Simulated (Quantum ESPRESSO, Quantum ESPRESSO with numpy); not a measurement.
# Band extrema and thermoelectric coefficients of NaTlCl2 (invented, CuAu-ordered zincblende type), part 7 of 7

Wanted: the gap, valleys, effective masses and constant-relaxation-time transport of NaTlCl2 (invented, CuAu-ordered zincblende type).

Quantum ESPRESSO 7.5; DFT LDA, scalar-relativistic, plane waves, GBRV ultrasoft pseudopotentials.

So far. Step 6 (Bands along a path): On this path the gap is indirect, 2.91 eV, with the valence top at A and the conduction bottom at Z. The least direct gap is 3.38 eV. Step 9 (Effective masses): The refined gap is 2.909 eV, within a few meV of the value on the ground-state mesh. Spin–orbit coupling is left out, and with these heavy atoms it can move the edges and change the masses.

### 10. Boltzmann transport at constant relaxation time

Boltzmann transport with one relaxation time: doping only moves the chemical potential, and τ drops out of the Seebeck and Hall coefficients.

This step: DFT LDA, scalar-relativistic, plane waves, GBRV ultrasoft pseudopotentials (Quantum ESPRESSO with numpy post-processing).

This step gave:

| Quantity | Value |
| --- | --- |
| hole density-of-states mass at 300 K | 1.37 m_e, all valleys |
| electron density-of-states mass at 300 K | 0.492 m_e, all valleys; rough where light |
| gap used | 2.909 eV |

Rigid bands, constant relaxation time; rows that the mesh does not resolve are left out; y agrees with x. Transport, by row, the first 40 of 48 rows:

```
T (K)  doping (cm^-3, + holes)  mu - E_VBM (eV)  S x (uV/K)  S z (uV/K)  sigma/tau x (1/(Ω m s))  sigma/tau z (1/(Ω m s))  kappa_e/tau x (W/(m K s))  kappa_e/tau z (W/(m K s))  S² sigma/tau x (W/(m K² s))  S² sigma/tau z (W/(m K² s))  R_H, B along z (cm³/C)  Lorenz number (1e-8 V²/K²)  conductivity mass (m_e)  minority/majority carriers  mean S with tau ~ 1/DOS (uV/K)
  300                 -1.00e21            3.279       -55.5         -66                  3.09e19                  3.36e19                    2.38e14                    2.41e14                      9.52e10                      1.47e11                -0.00778                         2.5                    0.886                    3.30e-57                            23.8
  300                 -3.00e20            3.175       -56.2       -74.3                  1.40e19                  1.18e19                    1.12e14                    1.04e14                      4.43e10                      6.50e10                 -0.0225                        2.75                    0.637                    6.10e-55                            37.2
  300                 -1.00e20            3.058       -71.4       -68.5                  5.60e18                  4.49e18                    3.92e13                    3.26e13                      2.85e10                      2.11e10                 -0.0626                        2.36                    0.539                    1.70e-52                           -36.8
  300                 -3.00e19             2.97      -134.4      -130.4                  1.73e18                  1.46e18                    1.08e13                    8.96e12                      3.12e10                      2.48e10                  -0.208                        2.08                    0.516                    1.70e-50                           -96.3
  300                 -1.00e19            2.923      -213.1      -209.8                  5.83e17                  4.98e17                    3.43e12                    2.85e12                      2.65e10                      2.19e10                  -0.625                        1.95                    0.508                    3.20e-49                          -168.8
  300                 -3.00e18            2.885      -310.5      -307.5                  1.76e17                  1.51e17                    1.00e12                    8.34e11                      1.69e10                      1.42e10                   -2.08                        1.89                    0.505                    4.70e-48                          -262.6
  300                 -1.00e18            2.854      -403.2      -400.4                  5.86e16                  5.03e16                    3.32e11                    2.76e11                       9.53e9                       8.07e9                   -6.25                        1.87                    0.505                    4.60e-47                          -354.1
  300                 -1.00e17            2.794      -600.7        -598                  5.86e15                  5.04e15                    3.31e10                    2.75e10                       2.12e9                       1.80e9                   -62.5                        1.86                    0.504                    4.70e-45                            -551
  300                  1.00e17           0.1552       731.8       725.8                  1.71e15                  2.50e15                     9.53e9                    1.28e10                       9.18e8                       1.32e9                    62.2                        1.79                     1.43                    4.70e-45                           676.3
  300                  1.00e18           0.0954       533.5       527.6                  1.71e16                  2.50e16                    9.54e10                    1.28e11                       4.88e9                       6.95e9                    6.22                        1.79                     1.43                    4.70e-47                           478.2
  300                  3.00e18           0.0666       439.3       433.3                  5.14e16                  7.48e16                    2.87e11                    3.84e11                       9.91e9                      1.40e10                    2.07                         1.8                     1.43                    5.10e-48                           384.1
  300                  1.00e19            0.034       337.1       330.9                  1.71e17                  2.48e17                    9.60e11                    1.28e12                      1.94e10                      2.72e10                   0.622                        1.81                     1.43                    4.40e-49                           282.5
  300                  3.00e19           0.0014       246.7       240.1                  5.08e17                  7.34e17                    2.91e12                    3.88e12                      3.09e10                      4.23e10                   0.207                        1.85                     1.45                    4.10e-50                           193.4
  300                  1.00e20          -0.0436       156.5       148.6                  1.64e18                  2.34e18                    1.00e13                    1.30e13                      4.03e10                      5.16e10                  0.0621                        1.96                      1.5                    2.20e-51                             106
  300                  3.00e20          -0.1055        92.6        81.3                  4.58e18                  6.14e18                    3.06e13                    3.75e13                      3.93e10                      4.06e10                  0.0205                        2.15                     1.66                    6.60e-53                            43.3
  300                  1.00e21          -0.2093        59.4        37.1                  1.23e19                  1.34e19                    9.57e13                    9.48e13                      4.34e10                      1.84e10                 0.00589                        2.51                     2.23                    3.60e-55                             -13
  600                 -1.00e21             3.25      -106.2      -112.9                  2.90e19                  3.01e19                    4.56e14                    3.96e14                      3.28e11                      3.83e11                -0.00797                        2.47                    0.959                    6.80e-29                            36.8
  600                 -3.00e20            3.133      -121.1      -141.4                  1.23e19                  1.10e19                    2.10e14                    1.94e14                      1.80e11                      2.19e11                 -0.0243                        2.88                    0.715                    2.20e-27                             0.8
  600                 -1.00e20            3.027      -153.6      -163.8                  4.98e18                  4.17e18                    7.86e13                    7.48e13                      1.17e11                      1.12e11                 -0.0668                        2.74                    0.599                    5.10e-26                           -71.2
  600                 -3.00e19            2.932      -228.3        -232                  1.60e18                  1.34e18                    2.28e13                    2.14e13                      8.35e10                      7.21e10                  -0.216                        2.46                    0.558                    1.10e-24                          -158.5
  600                 -1.00e19            2.864      -314.1      -316.2                  5.43e17                  4.56e17                    7.44e12                    6.92e12                      5.36e10                      4.56e10                  -0.644                        2.36                    0.548                    1.20e-23                          -246.2
  600                 -3.00e18            2.797      -414.7      -416.3                  1.64e17                  1.38e17                    2.21e12                    2.05e12                      2.82e10                      2.39e10                   -2.14                        2.32                    0.544                    1.40e-22                          -347.1
  600                 -1.00e18            2.739      -508.5      -509.9                  5.47e16                  4.61e16                    7.35e11                    6.81e11                      1.42e10                      1.20e10                   -6.42                         2.3                    0.543                    1.30e-21                          -440.9
  600                 -1.00e17             2.62      -706.5      -707.9                  5.48e15                  4.61e15                    7.34e10                    6.80e10                       2.73e9                       2.31e9                   -64.2                         2.3                    0.543                    1.30e-19                          -638.9
  600                  1.00e17           0.3726       841.8       819.7                  1.46e15                  1.93e15                    1.81e10                    1.83e10                       1.04e9                       1.30e9                    62.8                        1.87                     1.74                    1.30e-19                           763.4
  600                  1.00e18           0.2535       643.5       621.4                  1.46e16                  1.93e16                    1.81e11                    1.83e11                       6.07e9                       7.46e9                    6.28                        1.87                     1.74                    1.30e-21                             565
  600                  3.00e18           0.1964         549       526.9                  4.39e16                  5.78e16                    5.44e11                    5.48e11                      1.32e10                      1.61e10                    2.09                        1.87                     1.74                    1.50e-22                           470.5
  600                  1.00e19           0.1334         446       423.7                  1.46e17                  1.92e17                    1.81e12                    1.82e12                      2.90e10                      3.45e10                   0.628                        1.88                     1.75                    1.30e-23                           367.4
  600                  3.00e19           0.0743       353.3       330.6                  4.35e17                  5.68e17                    5.44e12                    5.45e12                      5.43e10                      6.21e10                   0.209                        1.89                     1.76                    1.40e-24                           274.3
  600                  1.00e20           0.0046       256.5       232.2                  1.41e18                  1.81e18                    1.81e13                    1.79e13                      9.29e10                      9.77e10                  0.0626                        1.94                     1.82                    1.10e-25                           175.7
  600                  3.00e20          -0.0706       179.8       151.7                  3.96e18                  4.81e18                    5.30e13                    5.08e13                      1.28e11                      1.11e11                  0.0206                        2.06                     1.99                    8.40e-27                            93.2
  600                  1.00e21          -0.1744       122.6        87.6                  1.09e19                  1.13e19                    1.50e14                    1.36e14                      1.64e11                      8.64e10                 0.00573                         2.2                     2.55                    3.40e-28                            18.6
  900                 -1.00e21            3.211      -147.3      -145.2                  2.70e19                  2.66e19                    5.80e14                    4.54e14                      5.86e11                      5.62e11                -0.00808                        2.22                     1.05                    3.40e-19                            12.1
  900                 -3.00e20            3.075      -187.2      -198.7                  1.04e19                  9.58e18                    2.58e14                    2.15e14                      3.66e11                      3.79e11                 -0.0261                        2.66                    0.833                    6.40e-18                           -44.2
  900                 -1.00e20            2.964      -241.2      -253.6                  4.03e18                  3.56e18                    1.01e14                    8.88e13                      2.34e11                      2.29e11                 -0.0746                        2.78                    0.728                    8.10e-17                          -119.9
  900                 -3.00e19            2.855        -325      -335.9                  1.29e18                  1.13e18                    3.19e13                    2.87e13                      1.37e11                      1.27e11                  -0.242                        2.77                    0.683                    1.10e-15                          -213.9
  900                 -1.00e19            2.765      -413.2      -423.5                  4.40e17                  3.83e17                    1.08e13                    9.73e12                      7.52e10                      6.86e10                   -0.72                        2.75                    0.669                    1.10e-14                          -305.2
  900                 -3.00e18             2.67      -514.7      -524.7                  1.33e17                  1.16e17                    3.25e12                    2.93e12                      3.52e10                      3.18e10                   -2.39                        2.74                    0.665                    1.20e-13                          -407.6
  900                 -1.00e18            2.584      -608.7      -618.6                  4.44e16                  3.86e16                    1.08e12                    9.80e11                      1.65e10                      1.48e10                   -7.17                        2.74                    0.663                    1.10e-12                          -501.9
  900                 -1.00e17            2.405      -806.8      -816.7                  4.45e15                  3.86e15                    1.08e11                    9.81e10                       2.90e9                       2.58e9                   -71.7                        2.74                    0.663                    1.10e-10                          -700.2
```

Mean of the diagonal. Seebeck coefficient against p-type doping:

```
p-type doping (cm^-3)  300 K (μV/K)  600 K (μV/K)  900 K (μV/K)
               1.0e17           730           834           910
               1.0e18           532           636           711
               3.0e18           437           542           616
               1.0e19           335           438           513
               3.0e19           244           346           420
               1.0e20           154           248           319
               3.0e20          88.8           170           234
               1.0e21            52           111           155
```

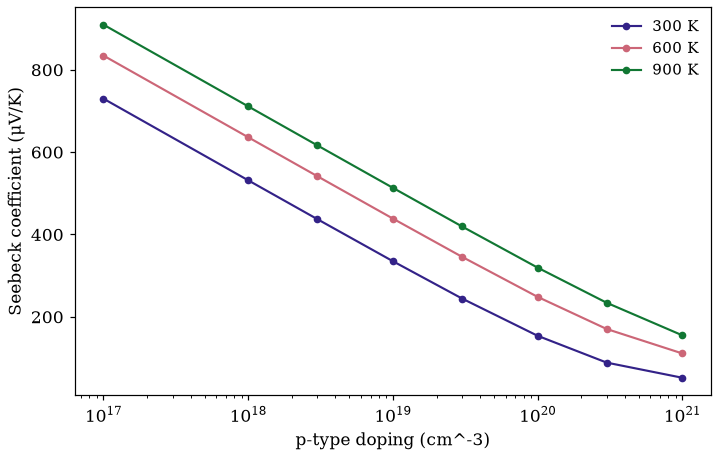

Seebeck coefficient, plotted against p-type doping.

The density of states has structure finer than the step of the table below, so its rows give means over 0.5 eV, whole bins alone (the curve runs from -1.5 to 4.4 eV). Peaks (eV: height): -0.48: 4.52, -0.32: 7.36, 3.72: 4.25, 4.24: 3.60.

Table of density of states by energy, zero at the valence-band maximum; means over each step:

```
energy (eV)  density of states (states/eV/cell)
       -1.0                               0.221
       -0.5                                3.43
        0.0                               0.345
        0.5                                   0
        1.0                                   0
        1.5                                   0
        2.0                                   0
        2.5                                   0
        3.0                               0.168
        3.5                                3.26
        4.0                                2.22
```

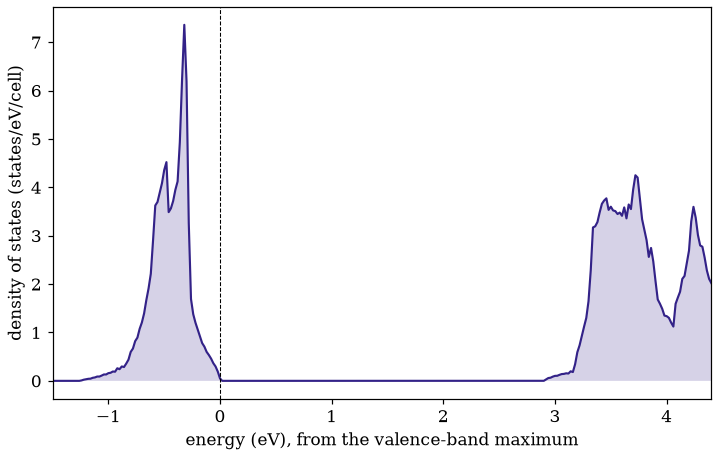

Density of states against energy.

Settings: bands on 14×14×10 points, 1379 star functions (5 a point), sums on 81×81×55; no shift of the gap.

The thermal density-of-states mass of electrons, 0.49 mₑ, agrees with 0.48 mₑ from the curvature and the valley count.

### 11. What came out

```yaml
gap: 2.909 eV, indirect
valence_band_maximum: A
conduction_band_minimum: Z
electron_masses_m: 0.465, 0.465, 0.522
hole_masses_m: 0.971, 1.51, 1.51
seebeck_coefficient_at_300_k_n_type_1e19_cm_minus3_x_y_z: -213, -213, -210 µV/K
seebeck_coefficient_at_300_k_p_type_1e19_cm_minus3_x_y_z: 337, 337, 331 µV/K
```

What this shows: NaTlCl2 (invented, CuAu-ordered zincblende type) has an indirect gap of 2.91 eV at this level, from A to Z, with conductivity masses of 0.48 mₑ (from the curvature) for electrons and 1.3 mₑ for holes. The conduction valley is nearly isotropic. At 1e20 cm⁻³ and 300 K the power factor over τ is larger for holes, by a factor of 1.7; equal relaxation times are assumed, which favours heavy bands. Between 1e17 and 1e18 cm⁻³ the Seebeck coefficient of holes falls by 198 µV/K, the (k/e) ln 10 = 198 µV/K a decade of a non-degenerate gas. The Lorenz number goes from 1.79 there (1.86 for one parabolic band at constant τ) to 2.51 at 1e21 cm⁻³, near the degenerate limit of 2.44, in 1e-8 V²/K². Semilocal functionals usually give gaps that are too small, and light masses that are too light along with them. Spin–orbit coupling is left out, which can shift and split bands of the heavier elements. The structure was built on a prototype and is not known to exist; its stability against other structures was not tested.

Wall times in the study that this comes from, which may hold more runs than are used here (Quantum ESPRESSO's pw.x, LDA, NaTlCl2, 4 atoms, cutoff 45 Ry), all on 4 MPI ranks of Intel Xeon Platinum 8375C at 2.90GHz (Ice Lake), shared host:

| run | k-mesh | dense mesh | runs | wall time |
| --- | --- | --- | --- | --- |
| SCF | 4×4×4 | – | 1 | 14 s |
| cell relaxation | 6×6×4 | – | 1 | 4.2 min |
| SCF | 6×6×4 | – | 1 | 23 s |
| states at fixed density | 14×14×10 | 14×14×10 | 1 | 84 s |
| bands at fixed density | – | – | 4 | 9.6 to 96 s each |

Each time is that of one step. Some steps read the files of earlier runs, which need not all be listed here.

[Launcher and loader lines and one remark on files are left out of these logs.]

[Logs are printed without paths, hosts, clocks, repeated set-up lines and the standing remarks that a program may print on its own settings, such as how far it seeks lower states.]

[Hosts, paths, dates, database ids (printed as entryN), source tags and the programs' standing remarks are cut or masked in the printed files.]
